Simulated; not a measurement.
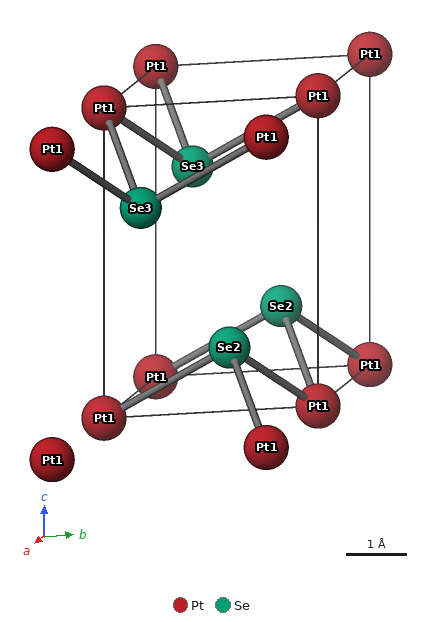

Fig. 1: The structure (ball-and-stick view of the cell of the calculation, repeated 2 × 1 × 1, seen slightly off an axis; atoms are numbered from 1 in the order of the input). An atom can appear more than once, as a periodic image. Near neighbours in the periodic cell (some may lie outside the picture): Pt has 6 Se at 2.51 Å; Se has 3 Pt at 2.51 Å.

# PtSe₂: Wannier-function calculation

- system: PtSe₂ (3 atoms in the cell)
- method: DFT, PBE, plane waves, PAW, no spin polarisation

The structure was built on a prototype by a generator. The geometry comes from this level: r2scan-rvv10. It belongs to a series of runs on one base structure; here: plain search. Figures and captions count atoms from 1; the log counts them from 0 in places.

### The input
```yaml
crystal:
  lattice:
    - [3.7286503637, 0.0, 0.0]
    - [-1.8643251819, 3.2291059368, 0.0]
    - [0.0, 0.0, 5.2771566385]
  atoms:
    - { symbol: Pt, position: [0.0, 0.0, 0.0] }
    - { symbol: Se, position: [0.3333333333, 0.6666666667, 0.2462188963] }
    - { symbol: Se, position: [0.6666666667, 0.3333333333, 0.7537811037] }
kpoints:
  mp_grid: { grid: [6, 6, 4] }
  band_path:
    path:
      - [[0.0, 0.0, 0.0], [0.5, -5.949199138247e-17, 8.252428084414e-18], [0.3333333333333, 0.3333333333333, 5.501618722943e-18], [0.0, 0.0, 0.0], [1.292710321335e-34, -9.990516945022e-35, 0.5], [0.5, -6.057368784367e-17, 0.5], [0.3333333333333, 0.3333333333333, 0.5], [1.292710321335e-34, -9.990516945022e-35, 0.5]]
      - [[0.5, -6.057368784367e-17, 0.5], [0.5, -5.949199138247e-17, 8.252428084414e-18]]
      - [[0.3333333333333, 0.3333333333333, 0.5], [0.3333333333333, 0.3333333333333, 5.501618722943e-18]]
    npoints: 10
hamiltonian:
  xc: pbe
scf:
  occupations: { method: fermi_dirac, width: 0.02 }
  n_extra_bands: 6
output:
  forces: false
  stress: false
  eigenvalues: true
  wannier:
    kmesh: [6, 6, 4]
    projections: [{ species: Se, l: s, shell: 4 }, { species: Se, l: p, shell: 4 }]
    minimise: true
    write_hr: true
    conv_tol: 1.0e-08
    max_iter: 1000
    stability_check: false
  write_density: true
  write_potential: true
  elf: true
  volumetric_format: npy
```

### File wannier.win
```
! dft wannier90 interface
! projections by site (counted from 0) and shell: 1 4S, 2 4S, 1 4P, 2 4P
! states of the run's bands (counted from 1): 15-16, combinations of 17-27
! their least projectability: 0.7731
num_bands = 8
num_wann  = 8
num_iter  = 2000
conv_tol = 1e-8
conv_window = 5
guiding_centres = true
write_hr = true

begin unit_cell_cart
Ang
       3.7286503637032986     2.88676021840642e-11                      0.0
      -1.8643251818766493       3.2291059367827093                      0.0
                      0.0                      0.0             5.2771566385
end unit_cell_cart

begin atoms_frac
Pt                       0.0                      0.0                      0.0
Se        0.3333333333333333       0.6666666666666666             0.2462188963
Se        0.6666666666666666       0.3333333333333333             0.7537811037
end atoms_frac

mp_grid = 6 6 4
```

Hardware: 4 threads of Arm Neoverse V1, 24 GiB of memory available, shared host.

Launch command:
```bash
dft run input.yaml --threads 4 --pin off --max-ram 3686MiB --backend cpu --events-out ev --progress --plain --runs-dir out
```

### What the program printed
```
scf.n_extra_bands = 6 over 25 filled bands (N_el = 50.0): the run solves 31 bands
Engine: dft, aarch64-unknown-linux-gnu
Pseudopotentials: kind: paw
Pseudopotential: Pt, paw, valence charge 18, recommended cutoff 420 eV (normal), Pt.paw
Pseudopotential: Se, paw, valence charge 16, recommended cutoff 420 eV (normal), Se.paw
Functional definition: PBE
  parameter kappa = 0.804
  parameter beta = 0.06672455060314922
  exchange = pbe_x(kappa = kappa, mu = beta*pi^2/3)
  correlation = pbe_c(beta = beta)
Crystal: 3 atoms, lattice volume = 63.538 Å³
Basis set: ecut = 420 eV, 1241 PW (Γ)
Bands: 31, of which v1, the nominal top of the filled ones, is band 25 counted from 1 (24 counted from 0)
Symmetry: 12 space group operations
Space group: P-3m1 (ITA 164), of the structure as read, at distance tolerance 4.0e-5 Å
k-points: 24 of 144
Non-local potential: Pt, projectors of the file, l = 0: 3, l = 1: 2, l = 2: 2, l = 3: 1
Non-local potential: Se, projectors of the file, l = 0: 2, l = 1: 2, l = 2: 3, l = 3: 1
PAW form: soft (Blöchl's): semilocal exchange-correlation on the pseudo side does not see the compensation charge
PAW one-centre angular grid: Pt, 590 points (default); XC on 64 Gauss nodes
PAW one-centre angular grid: Se, 590 points (default); XC on 64 Gauss nodes
Initial density: superposition of atomic densities (neutral atoms: chi_scale 0, normalization atom), corrected by the library's trained network
Initial wavefunctions: pseudopotential atomic-orbital guess
Functional: x = pbe(κ = 0.804, μ = 0.2195149727645171), c = pbe(β = 0.06672455060314922)
SCF iter   1: F=—  HF=-23462.313528 eV  |F-HF|=—  |Δ(HF+E_count)|=         —  Δρ=3.03e-3  dr2=4.28e-3  ethr=1.77e-3  ⟨swp⟩=6.4  Hψ=3010  notcnv=0
preconditioner: auto → LDOS  [insulator: Δε(μ)=0.217 eV  Ē_g=10.697 eV  σ=0.020 eV  W_gap=0.77  n_scr=22 (ndim 8)  ℏωp=21.9 eV  f_vac=0.051  D(μ)=0.55/eV (n_scr^D=2)  ε∞_Penn≈5.2  β→1.0]
SCF iter   2: F=—  HF=-23462.315430 eV  |F-HF|=—  |Δ(HF+E_count)|=   1.90e-3  Δρ=1.53e-3  dr2=2.25e-3  ethr=8.55e-6  ⟨swp⟩=2.0  Hψ=1305  notcnv=0  defer=39
SCF iter   3: F=—  HF=-23462.315006 eV  |F-HF|=—  |Δ(HF+E_count)|=   4.24e-4  Δρ=3.18e-4  dr2=7.29e-5  ethr=4.50e-6  ⟨swp⟩=2.0  Hψ=1020  notcnv=0  defer=39
SCF iter   4: F=—  HF=-23462.315002 eV  |F-HF|=—  |Δ(HF+E_count)|=   4.13e-6  Δρ=3.85e-5  dr2=8.36e-7  ethr=1.46e-7  ⟨swp⟩=2.2  Hψ=1035  notcnv=0  defer=39
SCF iter   5: F=—  HF=-23462.315003 eV  |F-HF|=—  |Δ(HF+E_count)|=   7.67e-7  Δρ=1.11e-5  dr2=1.39e-7  ethr=1.67e-9  ⟨swp⟩=2.0  Hψ=1011  notcnv=0  defer=39
SCF iter   6: F=-23462.315003 eV  HF=-23462.315003 eV  |F-HF|=6.57e-9  |Δ(HF+E_count)|=   4.79e-9  Δρ=3.57e-6  dr2=7.33e-9  ethr=2.00e-10  ⟨swp⟩=5.5  Hψ=2109  notcnv=0
SCF 1 converged in 6 iterations: F = -23462.315003 eV  dr2 = 7.33e-9
  greatest PAW one-centre occupation: 1.000 electrons in one spin orbital (limit 2), on the Pt atom at site 0 (counted from 0), in its partial waves of l = 0
NSCF: frozen V_eff on 93 k-points
NSCF: frozen V_eff on 27 k-points
the Wannier pass solved 27 of the 144 points of its mesh, and has the states at the others by symmetry: states obtained by the crystal's operations at points that were solved too leave a residual of 5.19e-13 eV (read by the count's bands and the next), within 1.11e-5 eV
NSCF: frozen V_eff on 27 k-points
the Wannier pass solved 27 of the 144 points of its mesh, and has the states at the others by symmetry: states obtained by the crystal's operations at points that were solved too leave a residual of 4.36e-13 eV (read by the count's bands and the next), within 1.11e-5 eV
SCF converged after 6 iterations
Free energy (F): -23462.315003 eV
Harris-Foulkes:  -23462.315003 eV  (|F-HF|=6.57e-9)
Internal energy: -23462.314286 eV  (E = F + TS)
E sigma→0 (E₀):  -23462.314644 eV
Entropy (-TS):   -0.000717 eV (-0.239 meV/atom)
Fermi energy:    12.503992 eV
--- Per-component energies (eV) ---
  E_band       = -994.525764
  E_kinetic    = 874.469010
  E_local      = -7041.729509  (includes V_loc(G=0)·N_el)
  E_nonlocal   = -990.557590
  E_hartree    = 3258.133123
  E_xc         = -470.532354
  E_vxc        = -499.697875  (∫ρ·V_xc dr)
  E_paw        = -13277.870453  (= ΣΔE_a)
  E_vpaw       = 146.727033  (= ΣTr[D̂ρ^β])
  E_aug_tail   = -0.000945  (compensation charges beyond the density's cutoff)
  E_ewald      = -5814.225569
  E_smearing   = -0.000717  (= −TS)
  E_closure    = -0.000000  (closes the sum)
  Σ components = -23462.315003   (vs F -23462.315003, Δ=0.00e0)
--- Band table (eV; the first three rows and the last of 24) ---
  k-point 0: bands = ["-86.9811", "-41.2167", "-41.2167", "-41.1494", "-35.9907", "-35.9907", "-35.9888", "-35.9888", "-35.9735", "-35.9735", "-35.9697", "-35.9697", "-35.9642", "-35.9638", "-2.9333", "-0.4588", "5.5236", "6.2514", "6.2514", "8.5796", "8.5796", "9.8962", "11.4749", "11.4749", "12.6735", "14.0154", "14.0154", "16.3409", "16.5093", "19.8760", "19.8760"]
  k-point 1: bands = ["-86.9811", "-41.2167", "-41.2167", "-41.1494", "-35.9907", "-35.9907", "-35.9888", "-35.9888", "-35.9731", "-35.9731", "-35.9700", "-35.9700", "-35.9642", "-35.9638", "-2.7503", "-0.8532", "6.1748", "6.2701", "6.2701", "8.5693", "8.5693", "9.8445", "11.2966", "11.2966", "11.5846", "14.3383", "14.3383", "16.7100", "17.6228", "19.6935", "19.6935"]
  k-point 2: bands = ["-86.9811", "-41.2167", "-41.2167", "-41.1495", "-35.9906", "-35.9906", "-35.9889", "-35.9889", "-35.9727", "-35.9727", "-35.9705", "-35.9705", "-35.9642", "-35.9638", "-2.4793", "-1.3103", "6.2890", "6.2890", "7.0074", "8.5599", "8.5599", "9.6133", "10.6915", "11.1401", "11.1401", "14.6647", "14.6647", "17.2521", "18.5804", "19.4503", "19.4503"]
  k-point 23: bands = ["-86.9809", "-41.2238", "-41.2238", "-41.1487", "-35.9901", "-35.9898", "-35.9898", "-35.9887", "-35.9727", "-35.9714", "-35.9714", "-35.9711", "-35.9636", "-35.9636", "-1.0346", "-1.0346", "6.2819", "6.2819", "6.3098", "8.0339", "8.0339", "8.5191", "8.9151", "10.0835", "10.0835", "14.2604", "14.2604", "18.7922", "19.5021", "19.5021", "20.0793"]
Wannier search: line search 1 of at most 1000: gauge-dependent spread (as the search counts it) 4.6249019 Å², largest recent change 1.9e-1 Å² against conv_tol 1.0e-8 Å², 0 stops escaped
Wannier search: line search 100 of at most 1000: gauge-dependent spread (as the search counts it) 2.6178627 Å², largest recent change 7.8e-4 Å² against conv_tol 1.0e-8 Å², 0 stops escaped
Wannier search: line search 200 of at most 1000: gauge-dependent spread (as the search counts it) 2.6132201 Å², largest recent change 6.9e-7 Å² against conv_tol 1.0e-8 Å², 0 stops escaped
```

### File rho_z.tsv
```
# z_ang	rho[e/angstrom^3]
# format = dft-planar-average/11
# lattice	3.728650364	0.000000000	0.000000000
# lattice	-1.864325182	3.229105937	0.000000000
# lattice	0.000000000	0.000000000	5.277156639
# sites	3
# site	78	0.000000000	0.000000000	0.000000000
# site	34	-0.000000000	2.152737291	1.299335683
# site	34	1.864325182	1.076368646	3.977820955
0.000000	1.398017e0
0.146588	1.329189e0
0.293175	1.155419e0
0.439763	9.383240e-1
0.586351	7.456180e-1
0.732938	6.595153e-1
0.879526	7.664752e-1
1.026114	1.102649e0
1.172701	1.518287e0
1.319289	1.657710e0
1.465877	1.352399e0
1.612465	8.642915e-1
1.759052	4.953355e-1
1.905640	2.968168e-1
2.052228	1.991607e-1
2.198815	1.451581e-1
2.345403	1.096492e-1
2.491991	8.871620e-2
2.638578	8.203483e-2
2.785166	8.871620e-2
2.931754	1.096492e-1
3.078341	1.451581e-1
3.224929	1.991607e-1
3.371517	2.968168e-1
3.518104	4.953355e-1
3.664692	8.642915e-1
3.811280	1.352399e0
3.957867	1.657710e0
4.104455	1.518287e0
4.251043	1.102649e0
4.397631	7.664752e-1
4.544218	6.595153e-1
4.690806	7.456180e-1
4.837394	9.383240e-1
4.983981	1.155419e0
5.130569	1.329189e0
```

### File v_z.tsv
```
# z_ang	v_es[eV]	v_tot[eV]
# format = dft-planar-average/11
# xc	pbe
# density_cutoff_ev	1680
# datasets	Pt=:simpson_from_first_knot:soft	Se=:simpson_from_first_knot:soft
# lattice	3.728650364	0.000000000	0.000000000
# lattice	-1.864325182	3.229105937	0.000000000
# lattice	0.000000000	0.000000000	5.277156639
# sites	3
# site	78	0.000000000	0.000000000	0.000000000
# site	34	-0.000000000	2.152737291	1.299335683
# site	34	1.864325182	1.076368646	3.977820955
0.000000	-9.627438e-1	-1.456862e1
0.146588	-6.253902e-1	-1.415746e1
0.293175	2.725041e-1	-1.303885e1
0.439763	1.405567e0	-1.158286e1
0.586351	2.803609e0	-9.798101e0
0.732938	4.581802e0	-7.666737e0
0.879526	6.291029e0	-5.714120e0
1.026114	7.424221e0	-4.416039e0
1.172701	8.081018e0	-3.572065e0
1.319289	8.542342e0	-2.809561e0
1.465877	8.926587e0	-1.951532e0
1.612465	9.343565e0	-9.060882e-1
1.759052	9.903184e0	3.631298e-1
1.905640	1.079021e1	1.950466e0
2.052228	1.214337e1	3.969066e0
2.198815	1.368473e1	6.137733e0
2.345403	1.479346e1	7.758974e0
2.491991	1.532465e1	8.617555e0
2.638578	1.548739e1	8.880422e0
2.785166	1.532465e1	8.617555e0
2.931754	1.479346e1	7.758974e0
3.078341	1.368473e1	6.137733e0
3.224929	1.214337e1	3.969066e0
3.371517	1.079021e1	1.950466e0
3.518104	9.903184e0	3.631298e-1
3.664692	9.343565e0	-9.060882e-1
3.811280	8.926587e0	-1.951532e0
3.957867	8.542342e0	-2.809561e0
4.104455	8.081018e0	-3.572065e0
4.251043	7.424221e0	-4.416039e0
4.397631	6.291029e0	-5.714120e0
4.544218	4.581802e0	-7.666737e0
4.690806	2.803609e0	-9.798101e0
4.837394	1.405567e0	-1.158286e1
4.983981	2.725041e-1	-1.303885e1
5.130569	-6.253902e-1	-1.415746e1
```

### File wannier.spreads.toml
```
omega_i_ang2 = 16.64517222496974
omega_d_ang2 = 0.024123590290677312
omega_od_ang2 = 2.589085215232154
omega_total_ang2 = 19.258381030492572
least_projectability = 0.7731333466049134
b_vectors_match_mmn = true
n_iter = 272
converged = true

[[wannier]]
r = [0.0000049704930005942225, 2.1980783030054067, 1.8026161211344929]
spread = 2.091773810093491

[[wannier]]
r = [1.8643105288853006, 1.0310276341990834, 3.4745405179408753]
spread = 2.091773812512308

[[wannier]]
r = [0.000018178105343501535, 2.6174053188313953, 0.8717152208747063]
spread = 2.122803986138063

[[wannier]]
r = [1.8642718683868094, 0.6117006194808575, 4.405441416554645]
spread = 2.122803989112544

[[wannier]]
r = [0.000004569400362801954, 1.57870132967507, 0.9745683975655005]
spread = 2.19478958056933

[[wannier]]
r = [1.864311766072002, 1.650404606795533, 4.302588240426504]
spread = 2.1947895831254733

[[wannier]]
r = [1.8644100614302739, 1.0175170734581138, 4.11379526239686]
spread = 3.2198231280242418

[[wannier]]
r = [-0.000028932138129722185, 2.211588861721379, 1.1633613771104019]
spread = 3.2198231409167883
```

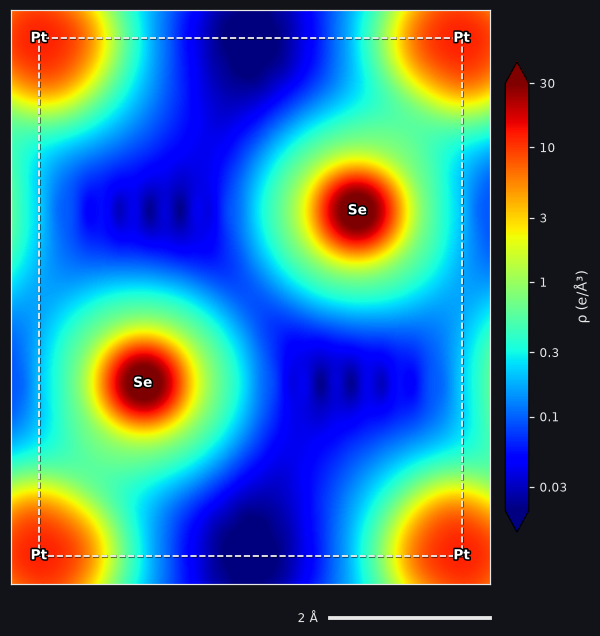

Fig. 2: Valence pseudo-density on the (110) plane of the conventional cell. Atoms in the plane: Pt and Se. Pt–Se (2.51 Å): the density is about 0.58 e/Å³ at the midpoint. Away from the nuclei the density in this plane falls to 0.02 e/Å³ at its lowest. The fields are those of the smooth PAW valence density.

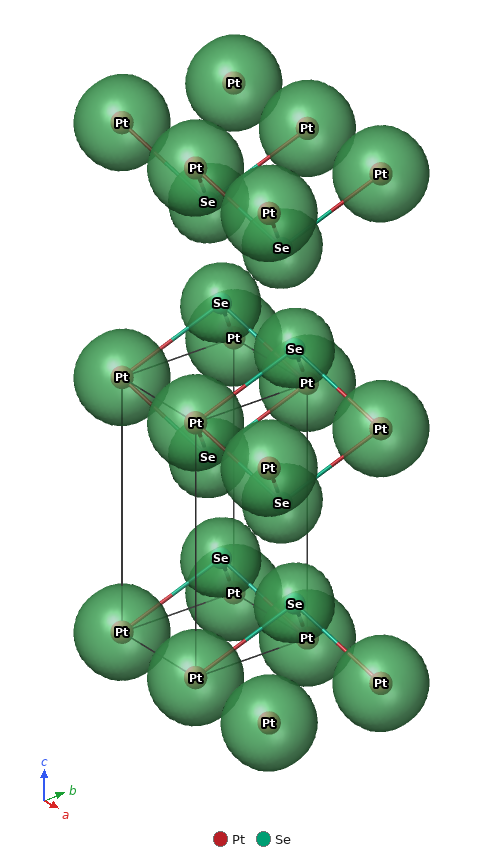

Fig. 3: Isosurface of the valence electron density at 1 e/Å³ (green), seen slightly off an axis. Sticks mark near contacts. The outline is the cell set on symmetry axes. At this value the density breaks into separate islands; it holds about 70 % of the electrons treated as valence (semicore included). It is pinched off along the Pt–Se (2.51 Å) contacts. On the grid the lowest density along these lines, outside the cores, is 0.58 e/Å³ (Pt–Se, 2.51 Å).

### Key numbers

| quantity | value |
| --- | --- |
| outcome | converged |
| space group (tolerance 0.01 Å) | P-3m1 (164) |
| electrons treated | 50 |
| free energy | −23462.3150 eV |
| total spread of the Wannier functions | 19.258 Å² |
| Fermi energy | 12.504 eV |
| band gap | none (metallic) |
| wall time | 4.6 s (CPU time 16 s) |
| peak memory | 0.42 GiB |

### Notes

Settings chosen away from the usual ones: plain search. Spin–orbit coupling is left out, which matters for Pt.
